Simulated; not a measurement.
# 2H-CrOSe bilayer (AA) in a perpendicular field

Aim: how the 2H-CrOSe bilayer (AA) screens a field along its normal, and what the field does to its bands. A positive field points along +c.

Method: plane-wave DFT, PBE-D3(BJ), built-in PAW, in the first sound run; inputs show where later runs differ.

## Step 1: The structure

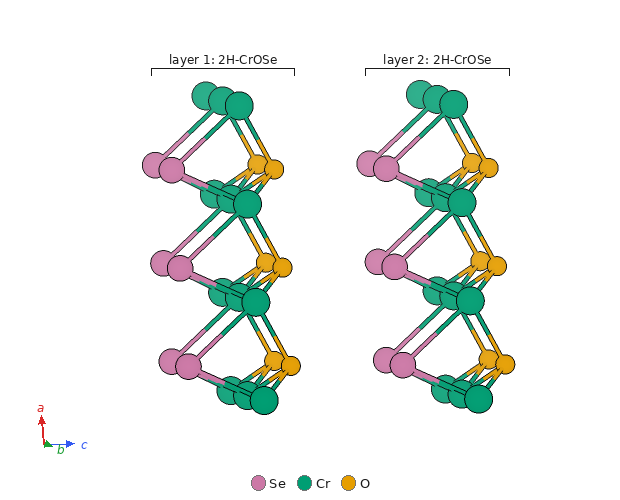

The starting structure, seen from the side, with the c axis across the page (selenium pink, chromium teal, oxygen orange). 3×2×1 cells are drawn. Bonds to atoms that aren't drawn are left out. Some periodic images of atoms are drawn too.

The cell holds 6 atoms: 2 Se, 2 Cr and 2 O. Cell: a = 2.927 Å, b = 2.927 Å, c = 26.475 Å, α = 90.0°, β = 90.0°, γ = 120.0°. Regions: layer 1: 2H-CrOSe, 3 atoms (1 Se, 1 Cr and 1 O); layer 2: 2H-CrOSe, 3 atoms (1 Se, 1 Cr and 1 O). Vacuum lies along c.

## Step 2: Relaxation

The starting cell is a guess, so the in-plane lattice and the atoms are relaxed first, with the slab cut off from its images along the normal. The program lengthens the vector along the normal by itself, so c and the volume that it reports differ from the typed ones.

input.yaml reads:

```yaml
crystal:
  lattice:
    - [2.926782, 0.0, 0.0]
    - [-1.463391, 2.5346675633, 0.0]
    - [0.0, 0.0, 26.4749512747]
  atoms:
    - { symbol: Se, position: [0.3333333333, 0.6666666667, 0.3399439684] }
    - { symbol: Cr, position: [0.0, 0.0, 0.4080427357] }
    - { symbol: O, position: [0.3333333333, 0.6666666667, 0.4433426719] }
    - { symbol: Se, position: [0.3333333333, 0.6666666667, 0.5566573281] }
    - { symbol: Cr, position: [0.0, 0.0, 0.6247560954] }
    - { symbol: O, position: [0.3333333333, 0.6666666667, 0.6600560316] }
  periodic: [true, true, false]
kpoints:
  mp_grid: { grid: [12, 12, 1] }
hamiltonian:
  xc: pbe
  dispersion: d3bj
scf:
  occupations: { method: fermi_dirac, width: 0.05 }
  convergence: { dr2_threshold: 1.0e-09 }
relax:
  f_tol: 0.004
  max_steps: 90
  cell: {}
output:
  write_potential: true
  write_density: true
  volumetric_format: npy
```

Run with:

```
> dft run input.yaml --threads 4 --pin off --max-ram 6144MiB --backend cpu --events-out ev --progress --plain --runs-dir out
```

Numbers of over 12 decimals in the logs are rounded to 6 here.

The log of the run:

```text
Warning: crystal.periodic: the lattice vector that does not repeat stood 0.000° off the slab's normal, 26.475 Å along it as the deck builds it. The run solves the slab on a vector along the normal, 40.750 Å long, with every atom where it was (on the deck's vector they left 18.00 Å outside them, and the widest stretch free of ions among them is 3.00 Å). A fractional position that the run reports is one of the run's ce [...]
Warning: relax.cell: scf.convergence.dr2_threshold = 1e-9 eV is looser than the 1.75786146963e-10 eV advised for a relaxation that steers and ends on the stress (1e-10 eV for each atom of the cell: 6, times the square of relax.cell.stress_2d_tol = 0.05 N/m over 18.5 Å (the atoms' height at the walk's start and 5 Å past either face), 2.706e-2 GPa, over a crystal's default 0.05). What an SCF threshold leaves in a stress goes as its square root, and in the free energy as the threshold itself, and one threshold admits the most on a small cell: [figures from the program's tests cut] Set scf.convergence.dr2_threshold to 1.75786146963e-10 eV or tighter. [rest of the remark cut]
crystal.periodic: the lattice vector that does not repeat stood 0.000° off the slab's normal, 26.475 Å along it as the deck builds it. The run solves the slab on a vector along the normal, 40.750 Å long, with every atom where it was (on the deck's vector they left 18.00 Å outside them, and the widest stretch free of ions among them is 3.00 Å). A fractional position that the run reports is one of the run's cell, which [...]
Engine: dft, aarch64-unknown-linux-gnu
Pseudopotentials: kind: paw
Pseudopotential: Se, paw, valence charge 16, recommended cutoff 420 eV (normal), Se.paw
Pseudopotential: Cr, paw, valence charge 14, recommended cutoff 420 eV (normal), Cr.paw
Pseudopotential: O, paw, valence charge 6, recommended cutoff 420 eV (normal), O.paw
Functional definition: PBE
  parameter kappa = 0.804
  parameter beta = 0.066725
  exchange = pbe_x(kappa = kappa, mu = beta*pi^2/3)
  correlation = pbe_c(beta = beta)
Crystal: 6 atoms, lattice volume = 302.300 Å³
Basis set: ecut = 420 eV, 5873 PW (Γ), exchange–correlation on 40×40×576 points (8 copies of the dense FFT grid, shifted against one another)
Bands: 44, of which v1, the nominal top of the filled ones, is band 36 counted from 1 (35 counted from 0)
Symmetry: 6 space group operations
Space group: P3m1 (ITA 156), of the structure as read, at distance tolerance 6.7e-5 Å
k-points: 19 of 144 (time reversal used)
Non-local potential: Se, projectors of the file, l = 0: 2, l = 1: 2, l = 2: 3, l = 3: 1
Non-local potential: Cr, projectors of the file, l = 0: 3, l = 1: 2, l = 2: 3, l = 3: 1
Non-local potential: O, projectors of the file, l = 0: 2, l = 1: 2, l = 2: 1
PAW form: soft (Blöchl's): semilocal exchange-correlation on the pseudo side does not see the compensation charge
PAW one-centre angular grid: Se, 590 points (default); XC on 64 Gauss nodes
PAW one-centre angular grid: Cr, 590 points (default); XC on 64 Gauss nodes
PAW one-centre angular grid: O, 110 points (default); XC on 64 Gauss nodes
Initial density: superposition of atomic densities (neutral atoms: chi_scale 0, normalization atom), corrected by the library's trained network
Initial wavefunctions: pseudopotential atomic-orbital guess
Functional: x = pbe(κ = 0.804, μ = 0.219515), c = pbe(β = 0.066725)
SCF iter   1: F=—  HF=-18830.475735 eV  |F-HF|=—  |Δ(HF+E_count)|=         —  Δρ=1.22e-2  dr2=2.96e0  ethr=1.77e-3  ⟨swp⟩=14.1  Hψ=5130  notcnv=0
preconditioner: auto → LDOS  [metal: Δε(μ)=0.106 eV  Ē_g=8.142 eV  σ=0.050 eV  W_gap=0.49  n_scr=26 (ndim 8)  ℏωp=12.8 eV  f_vac=0.714  D(μ)=3.46/eV (n_scr^D=18)  β→1.0]
SCF iter   2: F=—  HF=-18830.798980 eV  |F-HF|=—  |Δ(HF+E_count)|=   3.23e-1  Δρ=3.64e-2  dr2=2.11e1  ethr=1.77e-3  ⟨swp⟩=3.1  Hψ=1451  notcnv=0  defer=14  recentre
SCF iter   3: F=—  HF=-18830.427412 eV  |F-HF|=—  |Δ(HF+E_count)|=   3.72e-1  Δρ=7.65e-3  dr2=1.02e0  ethr=1.77e-3  ⟨swp⟩=3.2  Hψ=1364  notcnv=0  defer=16
SCF iter   4: F=—  HF=-18830.420393 eV  |F-HF|=—  |Δ(HF+E_count)|=   7.02e-3  Δρ=2.31e-3  dr2=1.09e-1  ethr=1.42e-3  ⟨swp⟩=1.8  Hψ=1165  notcnv=0  defer=4
SCF iter   5: F=—  HF=-18830.417045 eV  |F-HF|=—  |Δ(HF+E_count)|=   3.35e-3  Δρ=1.11e-3  dr2=2.41e-2  ethr=1.51e-4  ⟨swp⟩=2.6  Hψ=1269  notcnv=0  defer=14
SCF iter   6: F=—  HF=-18830.417147 eV  |F-HF|=—  |Δ(HF+E_count)|=   1.02e-4  Δρ=3.59e-4  dr2=2.64e-3  ethr=3.34e-5  ⟨swp⟩=1.6  Hψ=876  notcnv=0  defer=14
SCF iter   7: F=—  HF=-18830.417151 eV  |F-HF|=—  |Δ(HF+E_count)|=   4.46e-6  Δρ=1.22e-4  dr2=1.92e-4  ethr=3.66e-6  ⟨swp⟩=1.8  Hψ=1008  notcnv=0  defer=14
SCF iter   8: F=—  HF=-18830.417165 eV  |F-HF|=—  |Δ(HF+E_count)|=   1.39e-5  Δρ=3.46e-5  dr2=6.58e-6  ethr=2.67e-7  ⟨swp⟩=2.2  Hψ=1166  notcnv=0  defer=14
SCF iter   9: F=—  HF=-18830.417317 eV  |F-HF|=—  |Δ(HF+E_count)|=   1.52e-4  Δρ=1.33e-5  dr2=4.86e-6  ethr=9.13e-9  ⟨swp⟩=3.3  Hψ=1662  notcnv=0  defer=14
SCF iter  10: F=—  HF=-18830.417317 eV  |F-HF|=—  |Δ(HF+E_count)|=   2.37e-8  Δρ=3.93e-6  dr2=2.19e-7  ethr=6.75e-9  ⟨swp⟩=1.7  Hψ=947  notcnv=0  defer=14
SCF iter  11: F=—  HF=-18830.417317 eV  |F-HF|=—  |Δ(HF+E_count)|=   4.14e-8  Δρ=1.34e-6  dr2=1.02e-8  ethr=3.04e-10  ⟨swp⟩=2.8  Hψ=1354  notcnv=0  defer=14
SCF iter  12: F=-18830.417317 eV  HF=-18830.417317 eV  |F-HF|=1.91e-8  |Δ(HF+E_count)|=   2.21e-8  Δρ=3.68e-7  dr2=3.98e-10  ethr=1.39e-12  ⟨swp⟩=10.6  Hψ=7368  notcnv=0
SCF 1 converged in 12 iterations: F = -18830.417317 eV  dr2 = 3.98e-10
  greatest PAW one-centre occupation: 1.000 electrons in one spin orbital (limit 2), on the Cr atom at site 4 (counted from 0), in its partial waves of l = 0
relax step   1: F+E_penalty+E_count = -18830.41731679 eV  Δ(F+E_penalty+E_count) = +0.000e0 eV  max|allowed force component| = 1.107e0 eV/Å  Δτ_max = 0.0000 Å  P = -2.779 N/m  Ω = 302.300 Å³  fix = [c, alpha, beta]  reactions: c -0.000 N/m  (12 SCF iters, accepted)
Crystal: 6 atoms, lattice volume = 297.818 Å³
Basis set: ecut = 420 eV, 5789 PW (Γ), exchange–correlation on 40×40×576 points (8 copies of the dense FFT grid, shifted against one another)
Initial density: handed on by an earlier stage of this run
Initial wavefunctions: those handed on with the density
iter 1 solved again at ethr=1.05e-3 eV; its pass at ethr=3.10e-3 eV (dr2=7.55e-1 eV) is discarded
SCF iter   1: F=—  HF=-18830.602029 eV  |F-HF|=—  |Δ(HF+E_count)|=         —  Δρ=1.58e-2  dr2=7.58e-1  ethr=1.05e-3  ⟨swp⟩=1.9  Hψ=5367  notcnv=0
[...]
relax step   5: F+E_penalty+E_count = -18830.51482734 eV  Δ(F+E_penalty+E_count) = -5.416e-3 eV  max|allowed force component| = 3.425e-2 eV/Å  Δτ_max = 0.0180 Å  P = +0.115 N/m  Ω = 296.917 Å³  energy of the carried Pulay correction = +3.051e-3 eV  fix = [c, alpha, beta]  reactions: c +0.000 N/m  (11 SCF iters, accepted)
relax step   6: F+E_penalty+E_count = -18830.51511643 eV  Δ(F+E_penalty+E_count) = -2.891e-4 eV  max|allowed force component| = 1.083e-2 eV/Å  Δτ_max = 0.0243 Å  P = +0.057 N/m  Ω = 297.009 Å³  energy of the carried Pulay correction = +2.999e-3 eV  fix = [c, alpha, beta]  reactions: c +0.000 N/m  (11 SCF iters, accepted)
relax step   7: F+E_penalty+E_count = -18830.51511985 eV  Δ(F+E_penalty+E_count) = -3.421e-6 eV  max|allowed force component| = 5.595e-3 eV/Å  Δτ_max = 0.0056 Å  P = -0.000 N/m  Ω = 297.083 Å³  energy of the carried Pulay correction = +2.956e-3 eV  fix = [c, alpha, beta]  reactions: c -0.000 N/m  (10 SCF iters, accepted)
relax step   8: F+E_penalty+E_count = -18830.51511891 eV  Δ(F+E_penalty+E_count) = +9.361e-7 eV  max|allowed force component| = 7.498e-4 eV/Å  Δτ_max = 0.0008 Å  P = +0.001 N/m  Ω = 297.088 Å³  energy of the carried Pulay correction = +2.953e-3 eV  fix = [c, alpha, beta]  reactions: c +0.000 N/m  (7 SCF iters, accepted)
relax step   9: F+E_penalty+E_count = -18830.51245955 eV  Δ(F+E_penalty+E_count) = +2.659e-3 eV  max|allowed force component| = 8.507e-4 eV/Å  Δτ_max = 0.0000 Å  P = -0.071 N/m  Ω = 297.088 Å³  fix = [c, alpha, beta]  reactions: c -0.000 N/m  stress off target by 7.09e-2 N/m on what of the cell is left free  SCF on the basis re-selected at this cell (its energy is not comparable with the rows above)  (7 SCF iters)
relax step  10: F+E_penalty+E_count = -18830.51252769 eV  Δ(F+E_penalty+E_count) = -6.815e-5 eV  max|allowed force component| = 6.487e-4 eV/Å  Δτ_max = 0.0002 Å  P = -0.004 N/m  Ω = 296.980 Å³  energy of the carried Pulay correction = +6.185e-5 eV  fix = [c, alpha, beta]  reactions: c -0.000 N/m  (7 SCF iters, accepted)
iter 1 solved again at ethr=1.26e-7 eV; its pass at ethr=3.10e-3 eV (dr2=9.10e-5 eV) is discarded
SCF iter   1: F=—  HF=-18830.512352 eV  |F-HF|=—  |Δ(HF+E_count)|=         —  Δρ=2.04e-6  dr2=1.40e-8  ethr=1.26e-7  ⟨swp⟩=6.5  Hψ=8865  notcnv=0
eigensolver tolerance schedule: the retry pair's looser diagonalisation over-reported the residual by 6508.72 of it (diagonalisation noise at 0.36 of the residual, at the tolerance the schedule requests for it); recorded, not acted on — ethr = c·dr2/N_el stays at c = 1.0e-1
preconditioner: auto → LDOS  [metal: Δε(μ)=0.055 eV  Ē_g=8.172 eV  σ=0.050 eV  W_gap=0.25  n_scr=26 (ndim 8)  ℏωp=12.9 eV  f_vac=0.713  D(μ)=2.24/eV (n_scr^D=14)  β→1.0]
SCF iter   2: F=—  HF=-18830.512477 eV  |F-HF|=—  |Δ(HF+E_count)|=   1.25e-4  Δρ=2.28e-6  dr2=2.97e-8  ethr=1.94e-11  ⟨swp⟩=5.9  Hψ=3109  notcnv=0
SCF iter   3: F=—  HF=-18830.512477 eV  |F-HF|=—  |Δ(HF+E_count)|=   1.62e-8  Δρ=1.07e-6  dr2=7.85e-9  ethr=1.94e-11  ⟨swp⟩=3.9  Hψ=1962  notcnv=0
SCF iter   4: F=—  HF=-18830.512477 eV  |F-HF|=—  |Δ(HF+E_count)|=   3.08e-9  Δρ=7.03e-7  dr2=2.10e-9  ethr=1.09e-11  ⟨swp⟩=1.6  Hψ=926  notcnv=0
SCF iter   5: F=—  HF=-18830.512477 eV  |F-HF|=—  |Δ(HF+E_count)|=  9.09e-11  Δρ=5.20e-7  dr2=1.30e-9  ethr=2.92e-12  ⟨swp⟩=2.3  Hψ=1193  notcnv=0
SCF iter   6: F=-18830.512477 eV  HF=-18830.512477 eV  |F-HF|=1.71e-10  |Δ(HF+E_count)|=  1.31e-10  Δρ=1.09e-7  dr2=1.11e-10  ethr=1.39e-12  ⟨swp⟩=14.1  Hψ=6400  notcnv=0
SCF 11 converged in 6 iterations: F = -18830.512477 eV  dr2 = 1.11e-10
relax step  11: F+E_penalty+E_count = -18830.51247712 eV  Δ(F+E_penalty+E_count) = +5.057e-5 eV  max|allowed force component| = 6.546e-4 eV/Å  Δτ_max = 0.0000 Å  P = -0.005 N/m  Ω = 296.980 Å³  fix = [c, alpha, beta]  reactions: c -0.000 N/m  stress off target by 5.03e-3 N/m on what of the cell is left free  SCF on the basis re-selected at this cell (its energy is not comparable with the rows above)  (6 SCF iters)
basis re-selected at this cell: Δ(F+E_penalty+E_count) = +5.057e-5 eV, ΔP = -0.001 N/m vs the last step (what re-selecting the basis moved, of the pressure what is left beyond the Pulay correction that the steps carried, after the strain that the cell walked since its last selection, with what the two solves' SCF thresholds leave and, on support functions, any second-order correction that the steps lacked; it is no m [...]
WARN: The output density's exchange-correlation potential varies sharply where the density is thin. Do not read a vacuum level from v_tot or v_xc, or from such a field of the output density. On a cell that repeats whose density bears no net charge and no dipole along the vacuum's axis use v_es (v_loc + v_h of the components); under efield.dipole_correction with no amplitude use v_es + v_field, which holds any externa [...]
SCF converged after 6 iterations
Free energy (F): -18830.512477 eV
Harris-Foulkes:  -18830.512477 eV  (|F-HF|=1.71e-10)
Internal energy: -18830.493064 eV  (E = F + TS)
E sigma→0 (E₀):  -18830.502771 eV
Entropy (-TS):   -0.019413 eV (-3.235 meV/atom)
Fermi energy:    -5.183457 eV
--- Per-component energies (eV) ---
  E_band       = -2411.142989
  E_kinetic    = 1273.837108
  E_local      = -432756.882153  (includes V_loc(G=0)·N_el)
  E_nonlocal   = -939.029206
  E_hartree    = 215430.720342
  E_xc         = -636.816157
  E_vxc        = -743.033903  (∫ρ·V_xc dr)
  E_paw        = -6525.608137  (= ΣΔE_a)
  E_vpaw       = -107.478336  (= ΣTr[D̂ρ^β])
  E_aug_tail   = 0.004557  (compensation charges beyond the density's cutoff)
  E_ewald      = 205324.788898
  E_disp       = -1.508316  (pairwise vdW)
  E_smearing   = -0.019413  (= −TS)
  E_closure    = -0.000000  (closes the sum)
  Σ components = -18830.512477   (vs F -18830.512477, Δ=0.00e0)
--- Forces (eV/Å), atoms counted from 1 ---
  atom   1  Se    -0.00000000    -0.00000000    -0.00013994
  atom   2  Cr     0.00000000     0.00000000    -0.00046270
  atom   3  O      0.00000000    -0.00000000     0.00058766
  atom   4  Se     0.00000000    -0.00000000    -0.00040479
  atom   5  Cr     0.00000000     0.00000000     0.00065495
  atom   6  O      0.00000000    -0.00000000    -0.00023339
  max |Σ_I F_I| component: 1.79e-6 eV/Å
--- 2D stress c σ (N/m, compression-positive) ---
       -0.005032      -0.000000      -0.000000
       -0.000000      -0.005032      -0.000000
       -0.000000      -0.000000      -0.000000
  P = ½ c Tr σ = -0.0050 N/m
--- Band table (eV; the first three rows and the last of 19) ---
  k-point 0: bands = [... 32 lower, -6.4810, -6.4810, -5.1811, -4.9238, -3.7877, -3.7877, -3.5196, -3.5196, ... 4 higher]
  k-point 1: bands = [... 32 lower, -6.6761, -6.5532, -5.2862, -5.0328, -3.8364, -3.7582, -3.5770, -3.4923, ... 4 higher]
  k-point 2: bands = [... 32 lower, -6.8844, -6.7034, -5.6354, -5.3849, -4.1845, -4.0156, -3.7809, -3.6521, ... 4 higher]
  k-point 18: bands = [... 32 lower, -8.0997, -7.5340, -6.4092, -6.2807, -5.2359, -5.1453, -4.1873, -3.9945, ... 4 higher]
  the weakly bound empty levels are not read free of the cell's end (no_gap_told)
--- Relaxed structure (9 steps of the walk, 8 accepted, 2 SCFs on fresh bases) ---
  F+E_penalty+E_count = -18830.51247712 eV   max|allowed force component| = 6.546e-4 eV/Å   (the final SCF, on the basis selected at the relaxed cell)
  cell:  # Å, volume = 296.9800 Å³
    - [2.900915, 0, 0]
    - [-1.450458, 2.512266, 0]
    - [0, 0, 40.749903]
  atoms:
    - { symbol: Se, position: [0.333333, 0.666667, 0.220475] }
    - { symbol: Cr, position: [-1.316334306276271e-18, -3.7007434155248955e-17, 0.262548] }
    - { symbol: O, position: [0.333333, 0.666667, 0.287566] }
    - { symbol: Se, position: [0.333333, 0.666667, 0.363463] }
    - { symbol: Cr, position: [0, -3.7007434155248924e-17, 0.405996] }
    - { symbol: O, position: [0.333333, 0.666667, 0.430341] }
```

The job ended after 5.5 min (4 threads of Arm Neoverse N1, shared host; peak memory 0.73 GiB; 9.9 min of CPU time).

Step by step:

| step | energy less that of the first step (eV) | largest force component (eV/Å) | volume (Å³) |
| --- | --- | --- | --- |
| 1 | 0.0000 | 1.1067 | 302.30 |
| 2 | -0.0651 | 0.6219 | 297.82 |
| 3 | -0.0921 | 0.2956 | 295.34 |
| 4 | -0.0855 | 0.5162 | 296.63 |
| 5 | -0.0975 | 0.0343 | 296.92 |
| 6 | -0.0978 | 0.0108 | 297.01 |
| 7 | -0.0978 | 0.0056 | 297.08 |
| 8 | -0.0978 | 0.0008 | 297.09 |
| 9* | -0.0951 | 0.0009 | 297.09 |
| 10 | -0.0952 | 0.0006 | 296.98 |
| 11* | -0.0952 | 0.0007 | 296.98 |

Relaxation steps marked * repeat the geometry before them on a plane-wave basis chosen anew for their cell, so energy and pressure can jump there. Relaxation step 4 was tried and not accepted.

The run keeps the 6 symmetry operations that it works with, so distortions that break them were not tested.

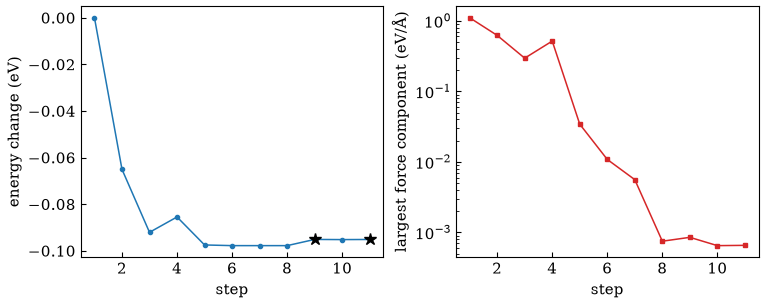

Energy and largest force along the relaxation. Stars mark steps on a basis chosen anew.

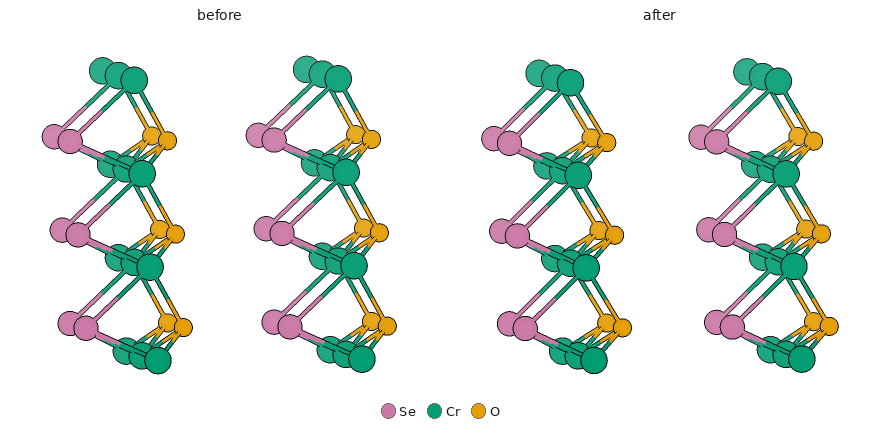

The structure before and after the relaxation, drawn at the same scale. Bonds to atoms that aren't drawn are left out.

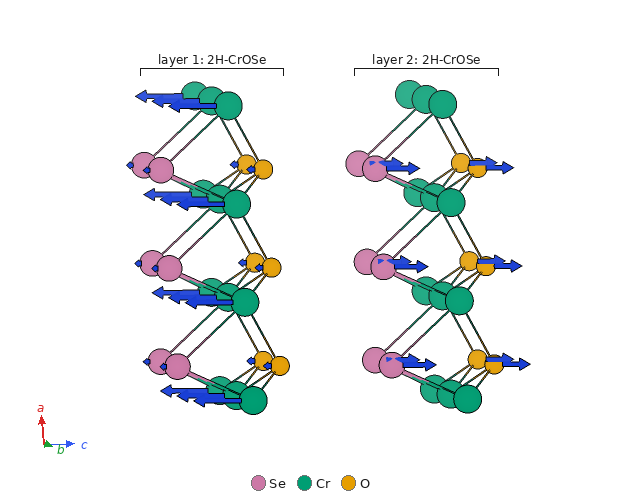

Displacements in the relaxation, exaggerated, measured against the changing cell; the longest in the cell stands for 0.10 Å. Bonds to atoms that aren't drawn are left out. 3×2×1 cells are drawn. Some periodic images of atoms are drawn too.

| cell as run | before | after | change |
| --- | --- | --- | --- |
| a (Å) | 2.927 | 2.901 | -0.9 % |
| b (Å) | 2.927 | 2.901 | -0.9 % |

The atoms that moved most (Å, along periodic axes as changes of fractional coordinates times the final cell, across vacuum about the mean position):

| atom | dx | dy | dz | length |
| --- | --- | --- | --- | --- |
| Cr2 | 0.000 | 0.000 | -0.104 | 0.104 |
| Se4 | 0.000 | 0.000 | 0.074 | 0.074 |
| O6 | 0.000 | 0.000 | 0.061 | 0.061 |
| O3 | 0.000 | 0.000 | -0.019 | 0.019 |
| Se1 | 0.000 | 0.000 | -0.016 | 0.016 |

Final coordinates:

```cif
data_structure
_symmetry_space_group_name_H-M 'P 1'
_symmetry_Int_Tables_number 1
_cell_length_a 2.9009
_cell_length_b 2.9009
_cell_length_c 40.7499
_cell_angle_alpha 90.000
_cell_angle_beta 90.000
_cell_angle_gamma 120.000
_cell_volume 296.98
loop_
_atom_site_label
_atom_site_type_symbol
_atom_site_fract_x
_atom_site_fract_y
_atom_site_fract_z
_atom_site_occupancy
Se1 Se 0.33333 0.66667 0.22048 1
Cr2 Cr 0.00000 0.00000 0.26255 1
O3 O 0.33333 0.66667 0.28757 1
Se4 Se 0.33333 0.66667 0.36346 1
Cr5 Cr 0.00000 0.00000 0.40600 1
O6 O 0.33333 0.66667 0.43034 1
```

This step gave:

```
energy at zero smearing : -18830.5028 eV
```

The lattice constant a goes from 2.927 to 2.901 Å.

(Continued in part 2 of 4.)

[Logs are printed without paths, hosts, clocks, repeated set-up lines and the standing remarks that a program may print on its own settings, such as how far it seeks lower states.]

[Hosts, paths, dates, database ids (printed as entryN), source tags and the programs' standing remarks are cut or masked in the printed files.]

[Maps of the electrostatic potential energy from the program leave out the sawtooth potential of an applied field or a dipole correction, so their vacuum need not be flat; planar profiles and work functions include it.]
